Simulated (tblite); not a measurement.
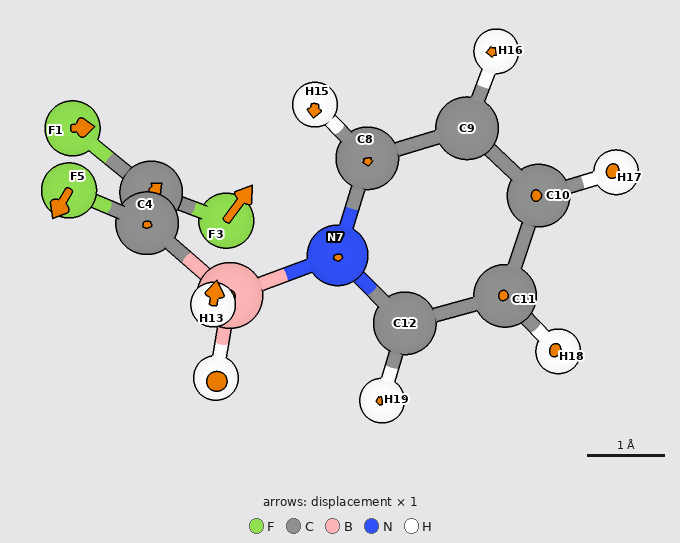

This is a relaxation of C7H7BF3N. The starting structure is drawn; orange arrows show the displacements, at their true length. The two geometries are superimposed by the best rigid fit.

A ball-and-stick model, seen face on.

Computed with GFN2-xTB geometry optimisation, gas phase in tblite. 

Question: Which element moves most?

Answer: Fluorine: up to 0.65 Å, against 0.45 Å for hydrogen.

Question: What happened in the run?

Answer: The largest move after the best rigid fit is that of an F atom, 0.65 Å. Largest moves by element: F 0.65 Å, H 0.45 Å, C 0.20 Å, B 0.17 Å, N 0.10 Å. Near-neighbour distances that change, for instance: B–C 1.565 → 1.617 Å, C–F 1.390 → 1.340 Å, B–N 1.522 → 1.564 Å, C–N 1.369 → 1.327 Å. Bond angles that change, for instance: F–C–C 116.5° → 128.2°, F–C–F 119.8° → 108.8°, C–C–H 114.9° → 121.1°. Among other motions, torsion angles change about B–C by about 30°. After 101 geometry steps the energy has fallen by 52.6 kJ/mol.

A run of the GFN2-xTB geometry optimisation behind this (19 atoms in its input) took 0.9 s (wall time) on one thread of Arm Neoverse V1, with a peak memory of 0.18 GiB. The host was shared, so the time is rough.
